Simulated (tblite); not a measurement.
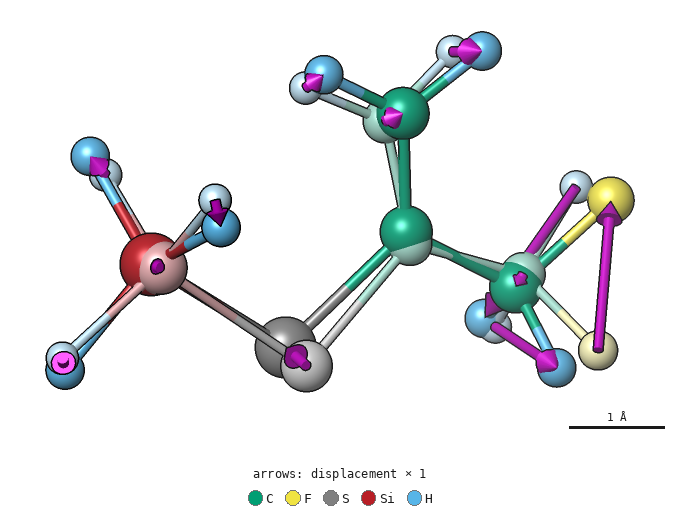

This is a relaxation of C$_{3}$H$_{7}$FSSi. The starting structure is drawn faded, the final one solid; purple arrows show the displacements, at their true length. The two geometries are superimposed by the best rigid fit.

The picture is a ball-and-stick view, seen at a tilt.

The calculation used GFN2-xTB geometry optimisation, gas phase (tblite 0.8.0). 

What did the optimiser do to the structure, and how much energy did it gain?

The largest move after the best rigid fit is that of the F atom, 1.85 Å. By element the largest moves are F 1.85 Å, H 1.82 Å, S 0.50 Å, C 0.29 Å, Si 0.16 Å. Near-neighbour distances that change, for instance: C–F 1.398 → 1.369 Å, C–S 1.798 → 1.770 Å, C–H 1.124 → 1.096 Å, H–Si 1.484 → 1.458 Å. Bond angles that change, for instance: C–C–S 121.3° → 110.2°, S–Si–H 109.9° → 101.1°, C–C–F 104.1° → 112.1°. Among other motions, groups turn about C–C by about 120°. The energy falls by 38.7 kJ/mol in 170 geometry steps.

Timing: the GFN2-xTB geometry optimisation behind this (13 atoms in its input) took 1.8 s of wall time on one thread of Arm Neoverse N1, with a peak memory of 0.18 GiB. The host was shared with other jobs, which can slow a run.
